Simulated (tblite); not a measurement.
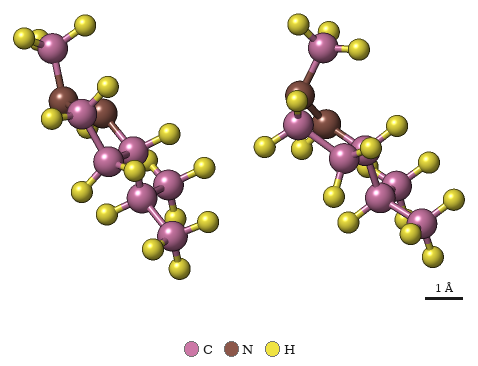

Two geometries of C7H16N2, drawn at one scale. One is the start of a relaxation, the other its converged end. The picture is a ball-and-stick view, seen from a free direction.

These are results of GFN2-xTB geometry optimisation, gas phase in tblite 0.8.0, not measurements. 

Question: Which of the two is the end point?

Answer: The right one is the relaxed one. After 190 geometry steps the energy has fallen by 19.9 kJ/mol. The atom that moves furthest after the best rigid fit is an H atom (1.44 Å). Largest moves by element: H 1.44 Å, C 0.87 Å, N 0.53 Å. Among the contacts that change: C–C 1.508 → 1.544 Å, N–N 1.454 → 1.420 Å, C–C 1.550 → 1.529 Å, C–H 1.106 → 1.088 Å. Among the angles between lasting bonds that change: C–C–N 101.8° → 106.4°, N–C–H 112.2° → 107.7°, C–C–H 109.6° → 113.1°. Among other motions, torsion angles change about C–N by about 70°, N–N by about 60°, C–C by about 50°.

Time and hardware: the GFN2-xTB geometry optimisation behind this (25 atoms in its input) needed 1.4 s of wall time on one thread of AMD EPYC 9R45, with a peak memory of 0.18 GiB. The host was shared, so the time is rough.
